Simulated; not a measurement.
**Run report: C4H12Ge, molecular dynamics (part 1 of 2)**

- system: C4H12Ge
- method: RKS PBE/def2-SVP

It belongs to a series of runs on one base structure; here: dynamics from the start. Figures and captions count atoms from 1; the log counts them from 0 in places.

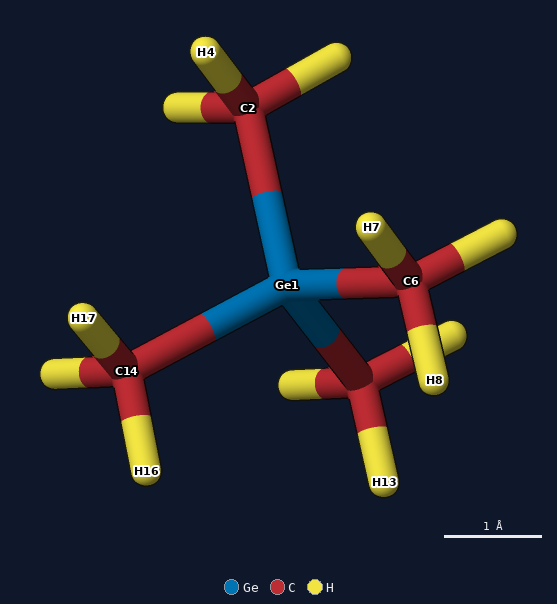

*The starting structure (stick view, seen at a tilt; atoms are numbered from 1 in the order of the input). Sticks mark near contacts.*

Bond lengths as drawn: C–Ge 1.98 Å and C–H 1.11 Å.

Summary

```tsv
quantity	value
outcome	finished
mean temperature over the second half	206 K
trajectory	150 steps, 150 fs
ensemble	nve
temperature in the input	400.0 K
time step	1.0 fs
potential energy (last step)	−60837.2222 eV
mean-field energy (last step)	−60837.2222 eV
largest force (length of the vector) (last step)	1.211 eV/Å
hardware	4 threads of Intel Xeon (Sapphire Rapids), 32 GiB of memory available, shared host
wall time	3.2 min (CPU time 12 min)
peak memory	0.23 GiB
```

Remarks

So short a trajectory is not equilibrated.

The input
```yaml
crystal:
  periodic: [false, false, false]
  atoms:
    - { symbol: Ge, position_ang: [0.001381, -3.3e-05, 0.000818] }
    - { symbol: C, position_ang: [0.020668, -0.121482, 1.97277] }
    - { symbol: H, position_ang: [-1.011534, -0.178532, 2.37302] }
    - { symbol: H, position_ang: [0.570576, -1.024963, 2.304747] }
    - { symbol: H, position_ang: [0.514795, 0.766352, 2.415982] }
    - { symbol: C, position_ang: [1.856148, 0.101203, -0.672488] }
    - { symbol: H, position_ang: [2.432403, -0.796793, -0.371869] }
    - { symbol: H, position_ang: [1.869397, 0.166042, -1.779049] }
    - { symbol: H, position_ang: [2.37231, 0.994774, -0.267595] }
    - { symbol: C, position_ang: [-0.98928, 1.618391, -0.549485] }
    - { symbol: H, position_ang: [-2.033956, 1.584394, -0.180214] }
    - { symbol: H, position_ang: [-0.507928, 2.529834, -0.141601] }
    - { symbol: H, position_ang: [-1.015744, 1.706216, -1.654208] }
    - { symbol: C, position_ang: [-0.885831, -1.598185, -0.749023] }
    - { symbol: H, position_ang: [-1.929932, -1.675228, -0.384565] }
    - { symbol: H, position_ang: [-0.908452, -1.551444, -1.856368] }
    - { symbol: H, position_ang: [-0.346921, -2.520445, -0.452572] }
basis:
  gaussian: { orbitals: def2-SVP }
hamiltonian:
  xc: pbe
md:
  timestep: 1.0
  n_steps: 150
  ensemble: nve
  temperature: 400.0
  initial_velocities: maxwell_boltzmann
  seed: 878053
```

Run as:
```bash
dft run input.yaml --threads 4 --pin off --max-ram 5120MiB --backend cpu --events-out ev --progress --plain --runs-dir out
```

What the program printed
```
Engine: dft, x86_64-unknown-linux-gnu
Functional definition: PBE
  parameter kappa = 0.804
  parameter beta = 0.06672455060314922
  exchange = pbe_x(kappa = kappa, mu = beta*pi^2/3)
  correlation = pbe_c(beta = beta)
1679 factors; their error is unknown
mean field evaluation 1: about -60814.9326 eV, gradient 9.8e1 eV
mean field evaluation 2: about -60788.3306 eV, gradient 1.3e2 eV
mean field evaluation 4: about -60837.6512 eV, gradient 3.6e0 eV
mean field evaluation 8: about -60837.6584 eV, gradient 2.2e-1 eV
mean field evaluation 16: about -60837.5871 eV, gradient 4.9e-5 eV
mean field -60837.58705158 eV, -2235.7400869480 hartree, gradient 4.9e-5 eV, S^2 0.000000; 0 other end points of the search recorded, 0 dependent functions left out
the calculation of the forces begins
reference -60837.58709187 eV, -2235.7400884285 hartree; 34, 34 occupied and 114, 114 virtual orbitals, 1679 factors
md step     0: t =     0.00 fs  T =   400.0 K  F+E_penalty+E_count = -60837.58705158 eV  E_kin = 0.775560 eV  conserved = -60836.81149159 eV  (26 SCF iters)
these checks for a lower state are left out or cut short: starts, cluster_reference, orbital_swaps, neighbouring_geometries, increment
1679 factors; their error is unknown
mean field -60837.51290028 eV, -2235.7373619379 hartree, gradient 1.6e-5 eV, S^2 0.000000; 0 other end points of the search recorded, 0 dependent functions left out
the calculation of the forces begins
reference -60837.51294048 eV, -2235.7373634154 hartree; 34, 34 occupied and 114, 114 virtual orbitals, 1679 factors
md step     1: t =     1.00 fs  T =   364.7 K  F+E_penalty+E_count = -60837.51290028 eV  E_kin = 0.707154 eV  conserved = -60836.80574649 eV  (27 SCF iters)
[... from here on the SCF iterations and repeated set-up lines of each step are left out, up to the last step ...]
md step     2: t =     2.00 fs  T =   293.0 K  F+E_penalty+E_count = -60837.36557618 eV  E_kin = 0.568179 eV  conserved = -60836.79739718 eV  (29 SCF iters)
md step     3: t =     3.00 fs  T =   244.4 K  F+E_penalty+E_count = -60837.26858763 eV  E_kin = 0.473889 eV  conserved = -60836.79469865 eV  (29 SCF iters)
md step     4: t =     4.00 fs  T =   240.1 K  F+E_penalty+E_count = -60837.26435605 eV  E_kin = 0.465595 eV  conserved = -60836.79876155 eV  (29 SCF iters)
md step     5: t =     5.00 fs  T =   252.0 K  F+E_penalty+E_count = -60837.29324805 eV  E_kin = 0.488545 eV  conserved = -60836.80470350 eV  (29 SCF iters)
md step     6: t =     6.00 fs  T =   237.6 K  F+E_penalty+E_count = -60837.26714422 eV  E_kin = 0.460609 eV  conserved = -60836.80653531 eV  (29 SCF iters)
md step     7: t =     7.00 fs  T =   188.5 K  F+E_penalty+E_count = -60837.16564530 eV  E_kin = 0.365407 eV  conserved = -60836.80023847 eV  (28 SCF iters)
md step     8: t =     8.00 fs  T =   152.6 K  F+E_penalty+E_count = -60837.08807358 eV  E_kin = 0.295950 eV  conserved = -60836.79212403 eV  (29 SCF iters)
md step     9: t =     9.00 fs  T =   181.2 K  F+E_penalty+E_count = -60837.14775695 eV  E_kin = 0.351363 eV  conserved = -60836.79639374 eV  (29 SCF iters)
md step    10: t =    10.00 fs  T =   245.1 K  F+E_penalty+E_count = -60837.28287081 eV  E_kin = 0.475232 eV  conserved = -60836.80763904 eV  (29 SCF iters)
md step    11: t =    11.00 fs  T =   268.9 K  F+E_penalty+E_count = -60837.33099515 eV  E_kin = 0.521292 eV  conserved = -60836.80970289 eV  (29 SCF iters)
md step    12: t =    12.00 fs  T =   232.6 K  F+E_penalty+E_count = -60837.25355109 eV  E_kin = 0.450969 eV  conserved = -60836.80258217 eV  (28 SCF iters)
md step    13: t =    13.00 fs  T =   182.4 K  F+E_penalty+E_count = -60837.14984666 eV  E_kin = 0.353646 eV  conserved = -60836.79620046 eV  (28 SCF iters)
md step    14: t =    14.00 fs  T =   164.4 K  F+E_penalty+E_count = -60837.11518981 eV  E_kin = 0.318759 eV  conserved = -60836.79643120 eV  (28 SCF iters)
md step    15: t =    15.00 fs  T =   179.4 K  F+E_penalty+E_count = -60837.14886843 eV  E_kin = 0.347777 eV  conserved = -60836.80109167 eV  (29 SCF iters)
md step    16: t =    16.00 fs  T =   193.7 K  F+E_penalty+E_count = -60837.18091020 eV  E_kin = 0.375649 eV  conserved = -60836.80526165 eV  (29 SCF iters)
md step    17: t =    17.00 fs  T =   177.3 K  F+E_penalty+E_count = -60837.14884503 eV  E_kin = 0.343841 eV  conserved = -60836.80500413 eV  (29 SCF iters)
md step    18: t =    18.00 fs  T =   136.2 K  F+E_penalty+E_count = -60837.06270564 eV  E_kin = 0.264175 eV  conserved = -60836.79853073 eV  (28 SCF iters)
md step    19: t =    19.00 fs  T =   119.0 K  F+E_penalty+E_count = -60837.02307170 eV  E_kin = 0.230660 eV  conserved = -60836.79241213 eV  (29 SCF iters)
md step    20: t =    20.00 fs  T =   164.0 K  F+E_penalty+E_count = -60837.11526960 eV  E_kin = 0.317928 eV  conserved = -60836.79734150 eV  (28 SCF iters)
md step    21: t =    21.00 fs  T =   237.6 K  F+E_penalty+E_count = -60837.26779250 eV  E_kin = 0.460740 eV  conserved = -60836.80705206 eV  (28 SCF iters)
md step    22: t =    22.00 fs  T =   274.2 K  F+E_penalty+E_count = -60837.33963385 eV  E_kin = 0.531563 eV  conserved = -60836.80807067 eV  (29 SCF iters)
md step    23: t =    23.00 fs  T =   261.2 K  F+E_penalty+E_count = -60837.30817423 eV  E_kin = 0.506531 eV  conserved = -60836.80164303 eV  (29 SCF iters)
md step    24: t =    24.00 fs  T =   239.7 K  F+E_penalty+E_count = -60837.26204085 eV  E_kin = 0.464802 eV  conserved = -60836.79723894 eV  (30 SCF iters)
md step    25: t =    25.00 fs  T =   241.5 K  F+E_penalty+E_count = -60837.26705274 eV  E_kin = 0.468272 eV  conserved = -60836.79878082 eV  (29 SCF iters)
md step    26: t =    26.00 fs  T =   257.8 K  F+E_penalty+E_count = -60837.30293078 eV  E_kin = 0.499890 eV  conserved = -60836.80304095 eV  (30 SCF iters)
md step    27: t =    27.00 fs  T =   257.8 K  F+E_penalty+E_count = -60837.30577884 eV  E_kin = 0.499784 eV  conserved = -60836.80599444 eV  (28 SCF iters)
md step    28: t =    28.00 fs  T =   221.0 K  F+E_penalty+E_count = -60837.23308866 eV  E_kin = 0.428475 eV  conserved = -60836.80461355 eV  (29 SCF iters)
md step    29: t =    29.00 fs  T =   163.0 K  F+E_penalty+E_count = -60837.11368115 eV  E_kin = 0.315973 eV  conserved = -60836.79770781 eV  (29 SCF iters)
md step    30: t =    30.00 fs  T =   134.6 K  F+E_penalty+E_count = -60837.05387401 eV  E_kin = 0.260973 eV  conserved = -60836.79290078 eV  (29 SCF iters)
md step    31: t =    31.00 fs  T =   164.8 K  F+E_penalty+E_count = -60837.11907382 eV  E_kin = 0.319555 eV  conserved = -60836.79951871 eV  (28 SCF iters)
md step    32: t =    32.00 fs  T =   210.2 K  F+E_penalty+E_count = -60837.21535235 eV  E_kin = 0.407495 eV  conserved = -60836.80785737 eV  (28 SCF iters)
md step    33: t =    33.00 fs  T =   215.0 K  F+E_penalty+E_count = -60837.22264871 eV  E_kin = 0.416954 eV  conserved = -60836.80569487 eV  (28 SCF iters)
md step    34: t =    34.00 fs  T =   189.2 K  F+E_penalty+E_count = -60837.16529027 eV  E_kin = 0.366756 eV  conserved = -60836.79853397 eV  (28 SCF iters)
md step    35: t =    35.00 fs  T =   178.8 K  F+E_penalty+E_count = -60837.14357216 eV  E_kin = 0.346721 eV  conserved = -60836.79685105 eV  (28 SCF iters)
md step    36: t =    36.00 fs  T =   197.9 K  F+E_penalty+E_count = -60837.18457566 eV  E_kin = 0.383659 eV  conserved = -60836.80091638 eV  (29 SCF iters)
md step    37: t =    37.00 fs  T =   218.8 K  F+E_penalty+E_count = -60837.22928693 eV  E_kin = 0.424253 eV  conserved = -60836.80503344 eV  (30 SCF iters)
md step    38: t =    38.00 fs  T =   210.1 K  F+E_penalty+E_count = -60837.21338117 eV  E_kin = 0.407324 eV  conserved = -60836.80605705 eV  (28 SCF iters)
md step    39: t =    39.00 fs  T =   164.7 K  F+E_penalty+E_count = -60837.12221757 eV  E_kin = 0.319368 eV  conserved = -60836.80284944 eV  (29 SCF iters)
md step    40: t =    40.00 fs  T =   110.0 K  F+E_penalty+E_count = -60837.00978348 eV  E_kin = 0.213227 eV  conserved = -60836.79655611 eV  (28 SCF iters)
md step    41: t =    41.00 fs  T =    90.6 K  F+E_penalty+E_count = -60836.97049680 eV  E_kin = 0.175750 eV  conserved = -60836.79474703 eV  (28 SCF iters)
md step    42: t =    42.00 fs  T =   116.5 K  F+E_penalty+E_count = -60837.02767457 eV  E_kin = 0.225963 eV  conserved = -60836.80171138 eV  (28 SCF iters)
md step    43: t =    43.00 fs  T =   142.5 K  F+E_penalty+E_count = -60837.08308849 eV  E_kin = 0.276207 eV  conserved = -60836.80688116 eV  (29 SCF iters)
md step    44: t =    44.00 fs  T =   133.9 K  F+E_penalty+E_count = -60837.06221549 eV  E_kin = 0.259593 eV  conserved = -60836.80262294 eV  (28 SCF iters)
md step    45: t =    45.00 fs  T =   115.8 K  F+E_penalty+E_count = -60837.02122909 eV  E_kin = 0.224587 eV  conserved = -60836.79664237 eV  (28 SCF iters)
md step    46: t =    46.00 fs  T =   127.3 K  F+E_penalty+E_count = -60837.04429546 eV  E_kin = 0.246844 eV  conserved = -60836.79745132 eV  (29 SCF iters)
md step    47: t =    47.00 fs  T =   165.1 K  F+E_penalty+E_count = -60837.12237610 eV  E_kin = 0.320111 eV  conserved = -60836.80226497 eV  (29 SCF iters)
md step    48: t =    48.00 fs  T =   195.5 K  F+E_penalty+E_count = -60837.18433827 eV  E_kin = 0.379013 eV  conserved = -60836.80532511 eV  (28 SCF iters)
md step    49: t =    49.00 fs  T =   194.0 K  F+E_penalty+E_count = -60837.18124144 eV  E_kin = 0.376095 eV  conserved = -60836.80514625 eV  (28 SCF iters)
md step    50: t =    50.00 fs  T =   162.6 K  F+E_penalty+E_count = -60837.11710330 eV  E_kin = 0.315329 eV  conserved = -60836.80177388 eV  (28 SCF iters)
md step    51: t =    51.00 fs  T =   129.7 K  F+E_penalty+E_count = -60837.04813538 eV  E_kin = 0.251400 eV  conserved = -60836.79673515 eV  (28 SCF iters)
md step    52: t =    52.00 fs  T =   130.0 K  F+E_penalty+E_count = -60837.04884858 eV  E_kin = 0.252100 eV  conserved = -60836.79674823 eV  (28 SCF iters)
md step    53: t =    53.00 fs  T =   160.7 K  F+E_penalty+E_count = -60837.11558079 eV  E_kin = 0.311608 eV  conserved = -60836.80397307 eV  (28 SCF iters)
md step    54: t =    54.00 fs  T =   175.8 K  F+E_penalty+E_count = -60837.14784327 eV  E_kin = 0.340881 eV  conserved = -60836.80696205 eV  (28 SCF iters)
md step    55: t =    55.00 fs  T =   157.3 K  F+E_penalty+E_count = -60837.10521313 eV  E_kin = 0.304932 eV  conserved = -60836.80028157 eV  (28 SCF iters)
md step    56: t =    56.00 fs  T =   146.9 K  F+E_penalty+E_count = -60837.07988476 eV  E_kin = 0.284888 eV  conserved = -60836.79499658 eV  (28 SCF iters)
md step    57: t =    57.00 fs  T =   179.5 K  F+E_penalty+E_count = -60837.14659747 eV  E_kin = 0.347959 eV  conserved = -60836.79863836 eV  (29 SCF iters)
md step    58: t =    58.00 fs  T =   232.3 K  F+E_penalty+E_count = -60837.25503374 eV  E_kin = 0.450471 eV  conserved = -60836.80456267 eV  (27 SCF iters)
md step    59: t =    59.00 fs  T =   262.3 K  F+E_penalty+E_count = -60837.31500172 eV  E_kin = 0.508570 eV  conserved = -60836.80643161 eV  (28 SCF iters)
md step    60: t =    60.00 fs  T =   252.4 K  F+E_penalty+E_count = -60837.29365590 eV  E_kin = 0.489398 eV  conserved = -60836.80425810 eV  (28 SCF iters)
md step    61: t =    61.00 fs  T =   218.8 K  F+E_penalty+E_count = -60837.22422352 eV  E_kin = 0.424295 eV  conserved = -60836.79992862 eV  (30 SCF iters)
md step    62: t =    62.00 fs  T =   194.7 K  F+E_penalty+E_count = -60837.17442389 eV  E_kin = 0.377521 eV  conserved = -60836.79690265 eV  (29 SCF iters)
md step    63: t =    63.00 fs  T =   199.7 K  F+E_penalty+E_count = -60837.18727849 eV  E_kin = 0.387228 eV  conserved = -60836.80005033 eV  (29 SCF iters)
md step    64: t =    64.00 fs  T =   210.9 K  F+E_penalty+E_count = -60837.21551621 eV  E_kin = 0.408993 eV  conserved = -60836.80652333 eV  (29 SCF iters)
md step    65: t =    65.00 fs  T =   187.8 K  F+E_penalty+E_count = -60837.16996097 eV  E_kin = 0.364132 eV  conserved = -60836.80582851 eV  (28 SCF iters)
md step    66: t =    66.00 fs  T =   137.6 K  F+E_penalty+E_count = -60837.06416372 eV  E_kin = 0.266756 eV  conserved = -60836.79740740 eV  (28 SCF iters)
md step    67: t =    67.00 fs  T =   115.1 K  F+E_penalty+E_count = -60837.01709739 eV  E_kin = 0.223162 eV  conserved = -60836.79393572 eV  (29 SCF iters)
md step    68: t =    68.00 fs  T =   144.1 K  F+E_penalty+E_count = -60837.07905702 eV  E_kin = 0.279478 eV  conserved = -60836.79957872 eV  (29 SCF iters)
md step    69: t =    69.00 fs  T =   188.4 K  F+E_penalty+E_count = -60837.17033714 eV  E_kin = 0.365253 eV  conserved = -60836.80508422 eV  (29 SCF iters)
md step    70: t =    70.00 fs  T =   206.3 K  F+E_penalty+E_count = -60837.20528309 eV  E_kin = 0.399934 eV  conserved = -60836.80534889 eV  (29 SCF iters)
md step    71: t =    71.00 fs  T =   192.2 K  F+E_penalty+E_count = -60837.17489780 eV  E_kin = 0.372593 eV  conserved = -60836.80230502 eV  (30 SCF iters)
md step    72: t =    72.00 fs  T =   169.0 K  F+E_penalty+E_count = -60837.12627937 eV  E_kin = 0.327692 eV  conserved = -60836.79858759 eV  (28 SCF iters)
md step    73: t =    73.00 fs  T =   165.6 K  F+E_penalty+E_count = -60837.11821082 eV  E_kin = 0.321030 eV  conserved = -60836.79718048 eV  (29 SCF iters)
md step    74: t =    74.00 fs  T =   189.6 K  F+E_penalty+E_count = -60837.16918201 eV  E_kin = 0.367564 eV  conserved = -60836.80161822 eV  (28 SCF iters)
md step    75: t =    75.00 fs  T =   208.8 K  F+E_penalty+E_count = -60837.21263797 eV  E_kin = 0.404781 eV  conserved = -60836.80785731 eV  (29 SCF iters)
md step    76: t =    76.00 fs  T =   184.5 K  F+E_penalty+E_count = -60837.16335314 eV  E_kin = 0.357729 eV  conserved = -60836.80562407 eV  (29 SCF iters)
md step    77: t =    77.00 fs  T =   135.3 K  F+E_penalty+E_count = -60837.05843669 eV  E_kin = 0.262380 eV  conserved = -60836.79605656 eV  (29 SCF iters)
md step    78: t =    78.00 fs  T =   123.9 K  F+E_penalty+E_count = -60837.03375743 eV  E_kin = 0.240326 eV  conserved = -60836.79343098 eV  (28 SCF iters)
md step    79: t =    79.00 fs  T =   169.2 K  F+E_penalty+E_count = -60837.12835504 eV  E_kin = 0.327967 eV  conserved = -60836.80038833 eV  (29 SCF iters)
md step    80: t =    80.00 fs  T =   225.6 K  F+E_penalty+E_count = -60837.24324926 eV  E_kin = 0.437378 eV  conserved = -60836.80587167 eV  (29 SCF iters)
md step    81: t =    81.00 fs  T =   251.0 K  F+E_penalty+E_count = -60837.29174372 eV  E_kin = 0.486593 eV  conserved = -60836.80515024 eV  (28 SCF iters)
md step    82: t =    82.00 fs  T =   246.8 K  F+E_penalty+E_count = -60837.27946422 eV  E_kin = 0.478496 eV  conserved = -60836.80096780 eV  (28 SCF iters)
md step    83: t =    83.00 fs  T =   243.7 K  F+E_penalty+E_count = -60837.26977945 eV  E_kin = 0.472470 eV  conserved = -60836.79730939 eV  (28 SCF iters)
md step    84: t =    84.00 fs  T =   267.9 K  F+E_penalty+E_count = -60837.31773196 eV  E_kin = 0.519443 eV  conserved = -60836.79828882 eV  (29 SCF iters)
md step    85: t =    85.00 fs  T =   310.0 K  F+E_penalty+E_count = -60837.40582265 eV  E_kin = 0.600979 eV  conserved = -60836.80484383 eV  (28 SCF iters)
md step    86: t =    86.00 fs  T =   323.8 K  F+E_penalty+E_count = -60837.43758526 eV  E_kin = 0.627859 eV  conserved = -60836.80972588 eV  (29 SCF iters)
md step    87: t =    87.00 fs  T =   279.6 K  F+E_penalty+E_count = -60837.34678964 eV  E_kin = 0.542068 eV  conserved = -60836.80472198 eV  (29 SCF iters)
md step    88: t =    88.00 fs  T =   213.7 K  F+E_penalty+E_count = -60837.20941825 eV  E_kin = 0.414346 eV  conserved = -60836.79507266 eV  (28 SCF iters)
md step    89: t =    89.00 fs  T =   189.8 K  F+E_penalty+E_count = -60837.16268199 eV  E_kin = 0.368037 eV  conserved = -60836.79464473 eV  (28 SCF iters)
md step    90: t =    90.00 fs  T =   213.4 K  F+E_penalty+E_count = -60837.21571182 eV  E_kin = 0.413781 eV  conserved = -60836.80193088 eV  (28 SCF iters)
md step    91: t =    91.00 fs  T =   236.5 K  F+E_penalty+E_count = -60837.26405641 eV  E_kin = 0.458459 eV  conserved = -60836.80559723 eV  (29 SCF iters)
md step    92: t =    92.00 fs  T =   229.4 K  F+E_penalty+E_count = -60837.24776745 eV  E_kin = 0.444727 eV  conserved = -60836.80304089 eV  (28 SCF iters)
md step    93: t =    93.00 fs  T =   207.6 K  F+E_penalty+E_count = -60837.20097289 eV  E_kin = 0.402574 eV  conserved = -60836.79839936 eV  (29 SCF iters)
md step    94: t =    94.00 fs  T =   205.2 K  F+E_penalty+E_count = -60837.19401425 eV  E_kin = 0.397928 eV  conserved = -60836.79608577 eV  (28 SCF iters)
md step    95: t =    95.00 fs  T =   238.5 K  F+E_penalty+E_count = -60837.26142245 eV  E_kin = 0.462402 eV  conserved = -60836.79902037 eV  (29 SCF iters)
md step    96: t =    96.00 fs  T =   284.2 K  F+E_penalty+E_count = -60837.35698346 eV  E_kin = 0.551004 eV  conserved = -60836.80597958 eV  (28 SCF iters)
md step    97: t =    97.00 fs  T =   293.6 K  F+E_penalty+E_count = -60837.37867729 eV  E_kin = 0.569226 eV  conserved = -60836.80945178 eV  (28 SCF iters)
md step    98: t =    98.00 fs  T =   246.7 K  F+E_penalty+E_count = -60837.28157015 eV  E_kin = 0.478281 eV  conserved = -60836.80328934 eV  (27 SCF iters)
md step    99: t =    99.00 fs  T =   187.6 K  F+E_penalty+E_count = -60837.15851333 eV  E_kin = 0.363691 eV  conserved = -60836.79482267 eV  (28 SCF iters)
md step   100: t =   100.00 fs  T =   171.9 K  F+E_penalty+E_count = -60837.12980416 eV  E_kin = 0.333347 eV  conserved = -60836.79645684 eV  (29 SCF iters)
md step   101: t =   101.00 fs  T =   191.6 K  F+E_penalty+E_count = -60837.17508706 eV  E_kin = 0.371467 eV  conserved = -60836.80362013 eV  (29 SCF iters)
md step   102: t =   102.00 fs  T =   198.3 K  F+E_penalty+E_count = -60837.19012359 eV  E_kin = 0.384556 eV  conserved = -60836.80556747 eV  (29 SCF iters)
md step   103: t =   103.00 fs  T =   174.9 K  F+E_penalty+E_count = -60837.14050534 eV  E_kin = 0.339123 eV  conserved = -60836.80138248 eV  (30 SCF iters)
md step   104: t =   104.00 fs  T =   149.4 K  F+E_penalty+E_count = -60837.08585226 eV  E_kin = 0.289676 eV  conserved = -60836.79617657 eV  (29 SCF iters)
md step   105: t =   105.00 fs  T =   159.6 K  F+E_penalty+E_count = -60837.10454328 eV  E_kin = 0.309490 eV  conserved = -60836.79505315 eV  (30 SCF iters)
md step   106: t =   106.00 fs  T =   212.8 K  F+E_penalty+E_count = -60837.21260117 eV  E_kin = 0.412623 eV  conserved = -60836.79997789 eV  (29 SCF iters)
md step   107: t =   107.00 fs  T =   272.4 K  F+E_penalty+E_count = -60837.33517226 eV  E_kin = 0.528083 eV  conserved = -60836.80708899 eV  (28 SCF iters)
md step   108: t =   108.00 fs  T =   288.4 K  F+E_penalty+E_count = -60837.36793157 eV  E_kin = 0.559235 eV  conserved = -60836.80869665 eV  (29 SCF iters)
md step   109: t =   109.00 fs  T =   252.7 K  F+E_penalty+E_count = -60837.29153776 eV  E_kin = 0.489959 eV  conserved = -60836.80157926 eV  (29 SCF iters)
md step   110: t =   110.00 fs  T =   214.2 K  F+E_penalty+E_count = -60837.21027494 eV  E_kin = 0.415250 eV  conserved = -60836.79502473 eV  (28 SCF iters)
md step   111: t =   111.00 fs  T =   215.4 K  F+E_penalty+E_count = -60837.21648246 eV  E_kin = 0.417684 eV  conserved = -60836.79879895 eV  (29 SCF iters)
```
